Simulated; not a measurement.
# Dielectric response of NaF (110) films, part 2 of 5

Wanted: ε of rocksalt NaF (110) by finite fields on slabs, and the band edges against the vacuum where run.

Plane-wave DFT, PBEsol, built-in PAW.

So far, gap on the k-mesh (eV): step 2 (relaxation, 10 atoms, units 5) 4.96.

**3. The relaxed film, single point, 10 atoms, units 5**

The film was relaxed beforehand; a single point on the relaxed positions gives its levels and potential.

input.yaml

```yaml
crystal:
  lattice:
    - [3.2739044, 0.0, 0.0]
    - [0.0, 4.63, 0.0]
    - [0.0, 0.0, 24.5478087938]
  atoms:
    - { symbol: Na, position: [0.5, 0.5, 0.3709197955] }
    - { symbol: F, position: [0.5, 0.0, 0.3691159786] }
    - { symbol: Na, position: [0.0, 0.0, 0.4317712223] }
    - { symbol: F, position: [0.0, 0.5, 0.4325608622] }
    - { symbol: Na, position: [0.5, 0.5, 0.5] }
    - { symbol: F, position: [0.5, 0.0, 0.4999999999] }
    - { symbol: Na, position: [0.0, 0.0, 0.5682287779] }
    - { symbol: F, position: [0.0, 0.5, 0.5674391378] }
    - { symbol: Na, position: [0.5, 0.5, 0.6290802042] }
    - { symbol: F, position: [0.5, 0.0, 0.6308840216] }
kpoints:
  mp_grid: { grid: [8, 6, 1] }
hamiltonian:
  xc: pbesol
scf:
  occupations: { method: fixed }
  convergence: { dr2_threshold: 1.0e-09 }
efield:
  axis: 3
  dipole_correction: true
  ramp_position: 0.97
  ramp_width: 0.06
output:
  eigenvalues: true
  write_potential: true
  write_density: true
  volumetric_format: npy
```

Command:

```sh
dft run input.yaml --threads 4 --pin off --max-ram 12288MiB --backend cpu --events-out ev --progress --plain --runs-dir out
```

Numbers of over 12 decimals in the logs are rounded to 6 here.

Log:

```text
[...]
Crystal: 10 atoms, lattice volume = 372.100 Å³
Basis set: ecut = 420 eV, 7311 PW (Γ)
Bands: 50, of which v1, the nominal top of the filled ones, is band 40 counted from 1 (39 counted from 0)
Symmetry: 4 space group operations
k-points: 20 of 48
[...]
SCF iter   1: F=—  HF=-11393.397718 eV  |F-HF|=—  |Δ(HF+E_count)|=         —  Δρ=6.75e-3  dr2=1.04e-1  ethr=1.77e-3  p=-0.000 e·Å  D=-1.04e-9 V/Å  ΔV_dip=0.00 eV  dr2_dipole=8.53e-11  V_vac-E_F(+/−)=6.01/6.01 eV  ⟨swp⟩=5.2  Hψ=3373  notcnv=0  defer=160
[...]
SCF iter   8: F=-11393.371138 eV  HF=-11393.371138 eV  |F-HF|=6.91e-11  |Δ(HF+E_count)|=   4.44e-9  Δρ=4.61e-7  dr2=4.63e-10  ethr=1.25e-12  p=0.000 e·Å  D=2.78e-9 V/Å  ΔV_dip=-0.00 eV  dr2_dipole=1.33e-16  V_vac-E_F(+/−)=6.23/6.23 eV  ⟨swp⟩=14.5  Hψ=4896  notcnv=0
SCF 1 converged in 8 iterations: F = -11393.371138 eV  dr2 = 4.63e-10
[...]
SCF converged after 8 iterations
Free energy (F): -11393.371138 eV
[...]
Internal energy: -11393.371138 eV  (E = F + TS)
E sigma→0 (E₀):  -11393.371138 eV
Fermi energy:    -3.602286 eV
Dipole field:    D = -0.000000 V/Å  (p = -0.000000 e·Å, saw-weighted, corrected)
Work function:   Φ+ = 6.2332 eV   Φ− = 6.2332 eV
[...]
--- Band table (eV; the first three rows and the last of 20) ---
  k-point 0: bands = [... 36 lower, -4.1229, -3.9400, -3.6036, -3.6023, 1.3536, 1.5552, 2.6028, 3.0859, ... 6 higher]
  k-point 1: bands = [... 36 lower, -4.0865, -3.9376, -3.6081, -3.6071, 1.6066, 1.7661, 2.8176, 3.2970, ... 6 higher]
  k-point 2: bands = [... 36 lower, -4.0464, -3.9324, -3.6170, -3.6166, 2.2566, 2.3433, 3.4406, 3.9184, ... 6 higher]
  k-point 19: bands = [... 36 lower, -4.2291, -4.2262, -3.9701, -3.8769, 5.2457, 5.3663, 6.4423, 6.4434, ... 6 higher]
```

The job ended after 11 s (4 threads of Arm Neoverse V1, shared host; peak memory 0.91 GiB; 42 s of CPU time).

In the SCF lines HF is the Harris–Foulkes energy and dr2 the Hartree energy of the density residual, in eV; the loop may stop once dr2 is under the threshold and the program's other checks hold. Hψ counts applications of the Hamiltonian.

This step gave:

| Item | Value |
| --- | --- |
| gap on the k-mesh | 4.956 eV |
| dipole along the normal | -1.76e-8 e·Å |
| electron affinity, upper face | 1.277 eV |

Running mean over 1.637 Å of the planar mean; the ramp of the sawtooth is left out. Table of electron's electrostatic potential energy less the highest filled level by z:

```
z (Å)  electron's electrostatic potential energy less the highest filled level (eV)
    4                                                                          6.23
    6                                                                          6.23
    8                                                                          4.76
   10                                                                        -0.183
   12                                                                         0.513
   14                                                                         0.336
   16                                                                          1.76
   18                                                                          6.22
   20                                                                          6.23
```

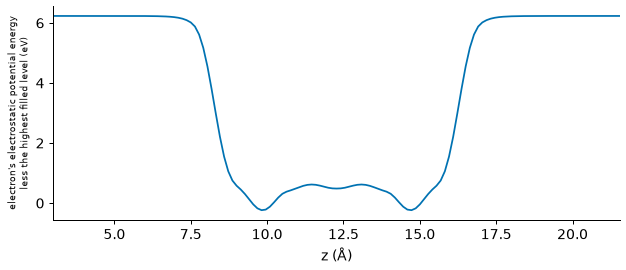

Electron's electrostatic potential energy less the highest filled level, plotted against z.

The gap is 4.96 eV, with the valence edge 6.23 eV and the conduction edge 1.28 eV under the upper vacuum level.

**4. Atoms held, 10 atoms, units 5, field 0.1 V/Å**

A sawtooth potential applies the field, turning back in the middle of the vacuum. With the dipole correction the typed value is the field outside the slab. The induced dipole is small, so the SCF threshold is tight.

input.yaml: that of step 3 with these lines changed.

```diff
@@ -22,3 +22,3 @@
   occupations: { method: fixed }
-  convergence: { dr2_threshold: 1.0e-09 }
+  convergence: { dr2_threshold: 1.0e-10 }
 efield:
@@ -26,6 +26,6 @@
   dipole_correction: true
-  ramp_position: 0.97
-  ramp_width: 0.06
+  ramp_position: 0.9696
+  ramp_width: 0.0607
+  amplitude: 0.1
 output:
-  eigenvalues: true
   write_potential: true
```

Log:

```text
[...]
Crystal: 10 atoms, lattice volume = 372.100 Å³
Basis set: ecut = 420 eV, 7311 PW (Γ)
Bands: 50, of which v1, the nominal top of the filled ones, is band 40 counted from 1 (39 counted from 0)
Symmetry: 4 space group operations
k-points: 20 of 48
[...]
SCF iter   1: F=—  HF=-11398.753819 eV  |F-HF|=—  |Δ(HF+E_count)|=         —  Δρ=6.08e-2  dr2=1.57e1  ethr=3.10e-3  p=0.077 e·Å  D=3.73e-2 V/Å  ΔV_dip=-0.92 eV  dr2_dipole=1.33e-3  V_vac-E_F(+/−)=14.06/12.73 eV  ⟨swp⟩=5.3  Hψ=3404  notcnv=0  defer=156
[...]
SCF iter  12: F=-11393.372914 eV  HF=-11393.372914 eV  |F-HF|=1.00e-10  |Δ(HF+E_count)|=  1.35e-10  Δρ=1.24e-7  dr2=2.68e-11  ethr=1.00e-12  p=0.036 e·Å  D=1.73e-2 V/Å  ΔV_dip=-0.42 eV  dr2_dipole=1.80e-15  V_vac-E_F(+/−)=6.94/5.13 eV  ⟨swp⟩=14.8  Hψ=4164  notcnv=0
SCF 1 converged in 12 iterations: F = -11393.372914 eV  dr2 = 2.68e-11
[...]
SCF converged after 12 iterations
[...]
Free energy (F): -11393.372914 eV
[...]
Internal energy: -11393.372914 eV  (E = F + TS)
E sigma→0 (E₀):  -11393.372914 eV
Fermi energy:    -3.434981 eV
Dipole field:    D = 0.017272 V/Å  (p = 0.035518 e·Å, saw-weighted, corrected)
Work function:   not extracted (applied field tilts the vacuum); planar V_es + V_field profile in the machine report
[...]
--- Band table (eV; the first three rows and the last of 20) ---
  k-point 0: bands = [... 36 lower, -3.9800, -3.8568, -3.7715, -3.4350, 1.1630, 1.7144, 2.2771, 3.0022, ... 6 higher]
  k-point 1: bands = [... 36 lower, -4.0404, -3.8433, -3.7764, -3.4394, 1.3932, 1.9503, 2.4831, 3.2221, ... 6 higher]
  k-point 2: bands = [... 36 lower, -4.1288, -3.8221, -3.7861, -3.4482, 2.0007, 2.5759, 3.0806, 3.8654, ... 6 higher]
  k-point 19: bands = [... 36 lower, -4.1097, -4.0908, -4.0652, -3.7538, 5.0766, 5.5287, 6.1294, 6.7463, ... 6 higher]
```

The job ended after 13 s (4 threads; peak memory 0.89 GiB; 50 s of CPU time).

Numbers from this step:

```yaml
gap_on_the_k_mesh: 4.598 eV
dipole_along_the_normal: 0.03552 e·Å
```

The dipole is 0.0355 e·Å, and the gap on the mesh 4.598 eV.

**5. Single point, 10 atoms, units 5, field -0.1 V/Å**

input.yaml: that of step 4 with these lines changed.

```diff
@@ -28,3 +28,3 @@
   ramp_width: 0.0607
-  amplitude: 0.1
+  amplitude: -0.1
 output:
```

Log:

```text
[...]
Crystal: 10 atoms, lattice volume = 372.100 Å³
Basis set: ecut = 420 eV, 7311 PW (Γ)
Bands: 50, of which v1, the nominal top of the filled ones, is band 40 counted from 1 (39 counted from 0)
Symmetry: 4 space group operations
k-points: 20 of 48
[...]
k-point 0: bands = [... 36 lower, -3.9802, -3.8570, -3.7717, -3.4352, 1.1628, 1.7142, 2.2773, 3.0022, ... 6 higher]
  k-point 1: bands = [... 36 lower, -4.0406, -3.8435, -3.7766, -3.4396, 1.3930, 1.9501, 2.4832, 3.2221, ... 6 higher]
  k-point 2: bands = [... 36 lower, -4.1290, -3.8223, -3.7863, -3.4484, 2.0005, 2.5757, 3.0808, 3.8653, ... 6 higher]
  k-point 19: bands = [... 36 lower, -4.1099, -4.0910, -4.0654, -3.7540, 5.0764, 5.5285, 6.1292, 6.7461, ... 6 higher]
[key lines of the parts left out:]
SCF converged after 12 iterations
Free energy (F): -11393.372914 eV
Fermi energy:    -3.435184 eV
Dipole field:    D = -0.017272 V/Å  (p = -0.035518 e·Å, saw-weighted, corrected)
```

Wall time 13 s (4 threads); peak memory 0.9 GiB.

The dipole is -0.0355 e·Å, and the gap on the mesh 4.598 eV.

**6. Response with the atoms held, 10 atoms, units 5**

This step: plane-wave DFT, PBEsol, built-in PAW; response to a field along the normal, atoms held.

The two fields give this film's response with the atoms held: the electronic part.

This step gave:

```yaml
equivalent_conductor_thickness_p_eps_0ae: 4.240 Å
distance_between_the_outer_atoms: 6.426 Å
thickness: 8.185 Å
```

Local field over the applied field, running mean. From the potentials at -0.1 and 0.1 V/Å; running mean over 1.637 Å, taken twice. Local field over applied field against z:

```
z (Å)  local field over applied field
    6                           0.991
    8                           0.755
   10                           0.494
   12                           0.531
   14                           0.510
   16                           0.626
   18                           0.973
   20                           1.000
```

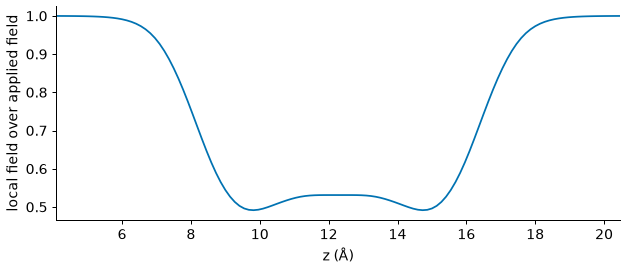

Local field over applied field against z.

The induced electron density oscillates, so the rows of the table below give means over windows of 2 Å about each position, cut where the curve ends. Its maxima inside the range that stand out by 2 % of the span (Å: e/Å³ per V/Å): 8.5: 0.00257, 9.1: 7.6e-4, 10.1: 3.2e-4, 10.8: 1.5e-4, 11.7: 0.00103, 12.4: 3.3e-4, 13.4: 9.0e-4, 14.0: 5.6e-4, 14.9: 8.7e-4, 15.5: -3.3e-4. Its minima: 9.0: 3.3e-4, 9.7: -8.7e-4, 10.5: -5.6e-4, 11.2: -9.0e-4, 12.1: -3.3e-4, 12.8: -0.00103, 13.8: -1.5e-4, 14.5: -3.2e-4, 15.4: -7.6e-4, 16.1: -0.00257.

Electrons, planar mean, per unit field. Induced electron density against z; means over each step:

```
z (Å)  induced electron density (e/Å³ per V/Å)
    6                                   8.2e-5
    8                                  0.00137
   10                                  -1.3e-4
   12                                  -1.1e-4
   14                                   2.9e-4
   16                                 -0.00125
   18                                  -2.5e-4
   20                                  -4.3e-6
```

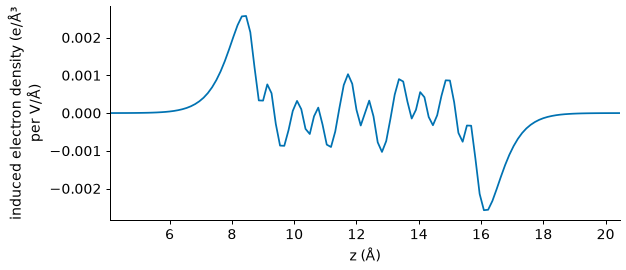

Induced electron density, plotted against z.

By hand: between -0.1 and 0.1 V/Å the dipole changes by 0.07104 e·Å, a slope of 0.3552 e·Å²/V. A perfect conductor of thickness t has p = ε₀AEt, so t = 180.95 × 0.3552 / 15.158 = 4.24 Å (e/ε₀ = 180.95 V·Å, A in Å²).

The induced dipole is that of a conductor 4.24 Å thick.

**7. Relaxing in the field, 10 atoms, field 0.05 V/Å**

This step: plane-wave DFT, PBEsol, built-in PAW.

Now the atoms may follow the field. A weak field makes forces of meV/Å to tens of meV/Å, so the force tolerance is set well below the usual one.

input.yaml: that of step 5 with these lines changed.

```diff
@@ -26,5 +26,8 @@
   dipole_correction: true
-  ramp_position: 0.9696
-  ramp_width: 0.0607
-  amplitude: -0.1
+  ramp_position: 0.97
+  ramp_width: 0.06
+  amplitude: 0.05
+relax:
+  f_tol: 0.0006
+  max_steps: 70
 output:
```

Log:

```text
[...]
Crystal: 10 atoms, lattice volume = 372.100 Å³
Basis set: ecut = 420 eV, 7311 PW (Γ), exchange–correlation on 48×64×360 points (8 copies of the dense FFT grid, shifted against one another)
Bands: 50, of which v1, the nominal top of the filled ones, is band 40 counted from 1 (39 counted from 0)
Symmetry: 4 space group operations
k-points: 20 of 48
[...]
SCF iter   1: F=—  HF=-11398.751958 eV  |F-HF|=—  |Δ(HF+E_count)|=         —  Δρ=6.08e-2  dr2=1.57e1  ethr=3.10e-3  p=0.038 e·Å  D=1.86e-2 V/Å  ΔV_dip=-0.46 eV  dr2_dipole=3.32e-4  V_vac-E_F(+/−)=13.75/13.08 eV  ⟨swp⟩=5.3  Hψ=3403  notcnv=0  defer=156
[...]
SCF iter  12: F=-11393.370436 eV  HF=-11393.370436 eV  |F-HF|=2.91e-11  |Δ(HF+E_count)|=  4.20e-10  Δρ=1.20e-7  dr2=2.32e-11  ethr=1.00e-12  p=0.018 e·Å  D=8.64e-3 V/Å  ΔV_dip=-0.21 eV  dr2_dipole=1.71e-15  V_vac-E_F(+/−)=6.59/5.68 eV  ⟨swp⟩=6.0  Hψ=4464  notcnv=0
SCF 1 converged in 12 iterations: F = -11393.370436 eV  dr2 = 2.32e-11
[...]
relax step   1: F+E_penalty+E_count = -11393.37043551 eV  Δ(F+E_penalty+E_count) = +0.000e0 eV  max|allowed force component| = 2.893e-2 eV/Å  Δτ_max = 0.0000 Å  (12 SCF iters, accepted)
[...]
SCF iter   7: F=-11393.370741 eV  HF=-11393.370741 eV  |F-HF|=3.64e-12  |Δ(HF+E_count)|=  1.91e-10  Δρ=1.33e-7  dr2=1.65e-11  ethr=1.00e-12  p=0.027 e·Å  D=1.32e-2 V/Å  ΔV_dip=-0.32 eV  dr2_dipole=1.53e-14  V_vac-E_F(+/−)=6.56/5.77 eV  ⟨swp⟩=6.0  Hψ=4257  notcnv=0
SCF 2 converged in 7 iterations: F = -11393.370741 eV  dr2 = 1.65e-11
[...]
relax step   2: F+E_penalty+E_count = -11393.37074056 eV  Δ(F+E_penalty+E_count) = -3.051e-4 eV  max|allowed force component| = 1.465e-2 eV/Å  Δτ_max = 0.0039 Å  (7 SCF iters, accepted)
SCF iter   1: F=—  HF=-11393.370764 eV  |F-HF|=—  |Δ(HF+E_count)|=         —  Δρ=4.93e-5  dr2=4.95e-5  ethr=2.32e-7  p=0.027 e·Å  D=1.32e-2 V/Å  ΔV_dip=-0.32 eV  dr2_dipole=2.26e-5  V_vac-E_F(+/−)=6.56/5.77 eV  ⟨swp⟩=2.3  Hψ=1667  notcnv=0  defer=160
[...]
SCF iter   6: F=-11393.370802 eV  HF=-11393.370802 eV  |F-HF|=1.46e-11  |Δ(HF+E_count)|=  3.66e-10  Δρ=1.58e-7  dr2=4.96e-11  ethr=1.00e-12  p=0.032 e·Å  D=1.57e-2 V/Å  ΔV_dip=-0.38 eV  dr2_dipole=1.89e-13  V_vac-E_F(+/−)=6.56/5.82 eV  ⟨swp⟩=6.0  Hψ=4727  notcnv=0
SCF 3 converged in 6 iterations: F = -11393.370802 eV  dr2 = 4.96e-11
relax step   3: F+E_penalty+E_count = -11393.37080230 eV  Δ(F+E_penalty+E_count) = -6.174e-5 eV  max|allowed force component| = 2.142e-3 eV/Å  Δτ_max = 0.0012 Å  (6 SCF iters, accepted)
SCF iter   1: F=—  HF=-11393.370734 eV  |F-HF|=—  |Δ(HF+E_count)|=         —  Δρ=1.20e-5  dr2=1.26e-6  ethr=5.23e-8  p=0.032 e·Å  D=1.57e-2 V/Å  ΔV_dip=-0.38 eV  dr2_dipole=1.04e-7  V_vac-E_F(+/−)=6.56/5.82 eV  ⟨swp⟩=2.1  Hψ=1606  notcnv=0  defer=122
[...]
SCF iter   5: F=-11393.370804 eV  HF=-11393.370804 eV  |F-HF|=5.46e-12  |Δ(HF+E_count)|=  2.75e-10  Δρ=1.62e-7  dr2=3.26e-11  ethr=1.00e-12  p=0.033 e·Å  D=1.58e-2 V/Å  ΔV_dip=-0.39 eV  dr2_dipole=3.86e-13  V_vac-E_F(+/−)=6.56/5.83 eV  ⟨swp⟩=4.7  Hψ=4751  notcnv=0
SCF 4 converged in 5 iterations: F = -11393.370804 eV  dr2 = 3.26e-11
relax step   4: F+E_penalty+E_count = -11393.37080383 eV  Δ(F+E_penalty+E_count) = -1.530e-6 eV  max|allowed force component| = 2.472e-4 eV/Å  Δτ_max = 0.0004 Å  (5 SCF iters, accepted)
NSCF: frozen V_eff on 20 k-points
[...]
SCF converged after 5 iterations
[...]
Free energy (F): -11393.370804 eV
[...]
Internal energy: -11393.370804 eV  (E = F + TS)
E sigma→0 (E₀):  -11393.370804 eV
Fermi energy:    -3.577699 eV
Dipole field:    D = 0.015812 V/Å  (p = 0.032515 e·Å, saw-weighted, corrected)
Work function:   not extracted (applied field tilts the vacuum); planar V_es + V_field profile in the machine report
[...]
--- Forces (eV/Å), atoms counted from 1 ---
  atom   1  Na     0.00000000     0.00000000    -0.00007997
  atom   2  F      0.00000000     0.00000000    -0.00003546
  atom   3  Na     0.00000000     0.00000000     0.00023345
  atom   4  F      0.00000000     0.00000000    -0.00003970
  atom   5  Na     0.00000000     0.00000000    -0.00024767
  atom   6  F      0.00000000     0.00000000     0.00010407
  atom   7  Na     0.00000000     0.00000000     0.00017336
  atom   8  F      0.00000000     0.00000000    -0.00010055
  atom   9  Na     0.00000000     0.00000000    -0.00002305
  atom  10  F      0.00000000     0.00000000     0.00001130
  max |Σ_I F_I| component: 4.23e-6 eV/Å
--- Band table (eV; the first three rows and the last of 20) ---
  k-point 0: bands = [... 36 lower, -4.1057, -3.9375, -3.6289, -3.5777, 1.3388, 1.5724, 2.5593, 3.0633, ... 6 higher]
  k-point 1: bands = [... 36 lower, -4.0888, -3.9342, -3.6335, -3.5824, 1.5870, 1.7887, 2.7724, 3.2771, ... 6 higher]
  k-point 2: bands = [... 36 lower, -4.0520, -3.9273, -3.6427, -3.5916, 2.2239, 2.3810, 3.3894, 3.9041, ... 6 higher]
  k-point 19: bands = [... 36 lower, -4.2413, -4.2004, -3.9776, -3.8701, 5.2388, 5.3862, 6.3707, 6.5136, ... 6 higher]
--- Relaxed structure (4 steps of the walk, 4 accepted, 0 SCFs on fresh bases) ---
  F+E_penalty+E_count = -11393.37080383 eV   max|allowed force component| = 2.472e-4 eV/Å
  atoms:
    - { symbol: Na, position: [0.5, 0.5, 0.371113] }
    - { symbol: F, position: [0.5, 0.0, 0.368920] }
    - { symbol: Na, position: [0.0, 0.0, 0.431776] }
    - { symbol: F, position: [0.0, 0.5, 0.432574] }
    - { symbol: Na, position: [0.5, 0.5, 0.500167] }
    - { symbol: F, position: [0.5, 0.0, 0.499832] }
    - { symbol: Na, position: [0.0, 0.0, 0.568230] }
    - { symbol: F, position: [0.0, 0.5, 0.567439] }
    - { symbol: Na, position: [0.5, 0.5, 0.629255] }
    - { symbol: F, position: [0.5, 0.0, 0.630696] }
```

Elapsed: 27 s, on 4 threads; peak memory 0.81 GiB.

Hardly anything moved in the relaxation; the energy changed by under 0.2 meV an atom.

This step gave:

- gap on the k-mesh: 4.916 eV
- dipole along the normal: 0.03252 e·Å

The relaxation took 4 steps and lowered the energy by 3.7e-4 eV; the largest force on the free atoms ends at 2.5e-4 eV/Å.

The dipole is 0.0325 e·Å, and the gap on the mesh 4.916 eV.

**8. Field on, atoms free, 10 atoms, field -0.05 V/Å**

The opposite sign, again from the field-free geometry; the difference of the two cancels what relaxes without a field.

input.yaml: that of step 7 with these lines changed.

```diff
@@ -28,3 +28,3 @@
   ramp_width: 0.06
-  amplitude: 0.05
+  amplitude: -0.05
 relax:
```

Log:

```text
[...]
Crystal: 10 atoms, lattice volume = 372.100 Å³
Basis set: ecut = 420 eV, 7311 PW (Γ), exchange–correlation on 48×64×360 points (8 copies of the dense FFT grid, shifted against one another)
Bands: 50, of which v1, the nominal top of the filled ones, is band 40 counted from 1 (39 counted from 0)
Symmetry: 4 space group operations
k-points: 20 of 48
[...]
- { symbol: F, position: [0.5, 0.0, 0.369304] }
    - { symbol: Na, position: [0.0, 0.0, 0.431770] }
    - { symbol: F, position: [0.0, 0.5, 0.432561] }
    - { symbol: Na, position: [0.5, 0.5, 0.499833] }
    - { symbol: F, position: [0.5, 0.0, 0.500168] }
    - { symbol: Na, position: [0.0, 0.0, 0.568224] }
    - { symbol: F, position: [0.0, 0.5, 0.567426] }
    - { symbol: Na, position: [0.5, 0.5, 0.628887] }
    - { symbol: F, position: [0.5, 0.0, 0.631080] }
[key lines of the parts left out:]
SCF converged after 5 iterations
Free energy (F): -11393.370804 eV
Fermi energy:    -3.577699 eV
Dipole field:    D = -0.015812 V/Å  (p = -0.032515 e·Å, saw-weighted, corrected)
```

It took 27 s on 4 threads; peak memory 0.81 GiB; 1.8 min of CPU time.

No atom moved by 0.005 Å in the relaxation.

The relaxation took 4 steps and lowered the energy by 3.7e-4 eV; the largest force on the free atoms ends at 2.5e-4 eV/Å.

The dipole is -0.0325 e·Å, and the gap on the mesh 4.916 eV.

**9. Response with the atoms relaxed, 10 atoms, units 5**

This step: plane-wave DFT, PBEsol, built-in PAW; response to a field along the normal, atoms relaxed.

The two relaxed runs give the static response.

This step gave:

```
equivalent conductor thickness p/(ε₀AE) : 7.763 Å
```

Local field over the applied field, running mean. From the potentials at -0.05 and 0.05 V/Å; running mean over 1.637 Å, taken twice. Table of local field over applied field by z:

```
z (Å)  local field over applied field
    5                           0.999
    6                           0.991
    7                           0.874
    8                           0.453
    9                         -0.0190
   10                           0.178
   11                           0.337
   12                          0.0620
   13                           0.184
   14                           0.341
   15                          0.0177
   16                           0.164
   17                           0.707
   18                           0.964
   19                           0.997
   20                           1.000
```

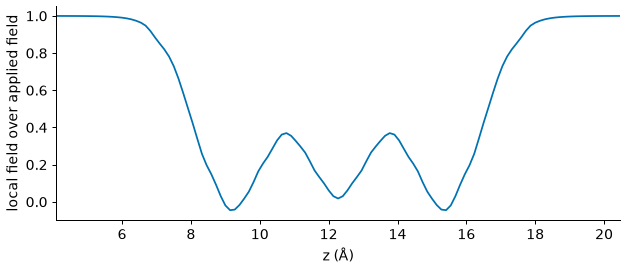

Local field over applied field against z.

The induced dipole is that of a conductor 7.76 Å thick.

(Part 2 of 5 ends here.)

[Logs are printed without paths, hosts, clocks, repeated set-up lines and the standing remarks that a program may print on its own settings, such as how far it seeks lower states.]

[Hosts, paths, dates, database ids (printed as entryN), source tags and the programs' standing remarks are cut or masked in the printed files.]

[Maps of the electrostatic potential energy from the program leave out the sawtooth potential of an applied field or a dipole correction, so their vacuum need not be flat; planar profiles and work functions include it.]
